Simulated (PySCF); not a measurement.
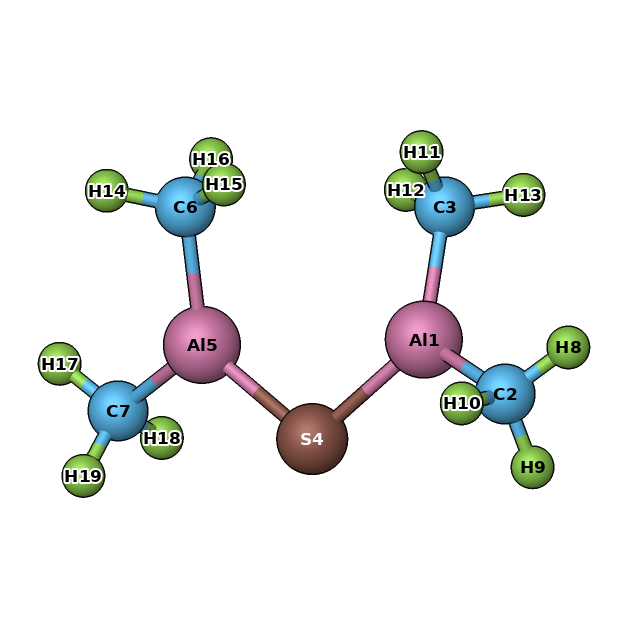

Every bond is drawn as one stick. Computed geometry: PBE0-D3(BJ)/def2-SVP optimisation. No frequency run is at hand to confirm it as a minimum. Level of theory: PBE0/pcSseg-1 (pcSseg-2 on Al) (PySCF 2.14.0).

List the Mayer bond orders of Al1–C2, Al1–C3, Al1–S4, S4–Al5, Al5–C6, Al5–C7 (bonds between heavy atoms, one of each equivalent set). Atoms whose distances differ by more than 0.02 Å in this geometry are listed apart.

```csv
bond,Mayer order,length (Å)
Al1–C2,0.97,1.953
Al1–C3,0.94,1.956
Al1–S4,1.05,2.200
S4–Al5,1.05,2.196
Al5–C6,0.94,1.957
Al5–C7,0.97,1.953
```

Timing: the PBE0/pcSseg-1 Al:pcSseg-2 NMR shielding run behind this (19 atoms in its input) took 53 s (wall time) on one thread of Arm Neoverse V1, with a peak memory of 1.2 GiB. The host was shared, so the time is rough.
